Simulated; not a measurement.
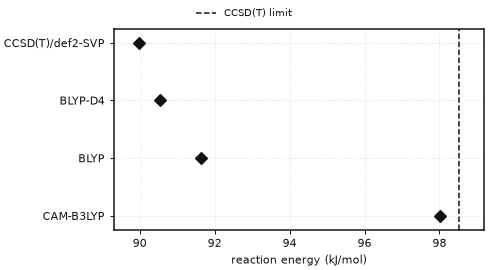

Electronic reaction energy of CH₃BrOSi (Br[SiH]1CO1) + SiH₄ ([SiH4]) → CH₆OSi₂ ([SiH3][SiH]1CO1) + HBr (Br) (SMILES in brackets) at several levels (functionals in def2-TZVPP unless a basis is named), isolated molecules at PBE0-D4 triple-zeta geometries, minima by their frequencies, no zero-point or thermal terms. The line is frozen-core CCSD(T) at the basis limit (MP2 extrapolated from triple and quadruple zeta, plus CCSD(T) less MP2 in a smaller set). No dispersion term is added to BLYP and CAM-B3LYP. The distance of CCSD(T)/def2-SVP to the limit includes basis error.

Which level comes closest to the line (CCSD(T) limit), and which misses most?

Answer. Closest CAM-B3LYP (98.0 kJ/mol), against 98.5 kJ/mol; farthest CCSD(T)/def2-SVP (90.0 kJ/mol).

What do zero-point energy and temperature add?

Answer. Zero-point change −4.0 kJ/mol; at 298.15 K and 1 bar the CCSD(T) limit plus thermal terms gives an enthalpy of reaction of 96.6 and a free energy of 92.6 kJ/mol (harmonic PBE0-D4 modes, ideal gas).

Caveats: no scalar relativity up to krypton; outer-core shells are correlated without core-valence functions, which makes the correlated values less sure.
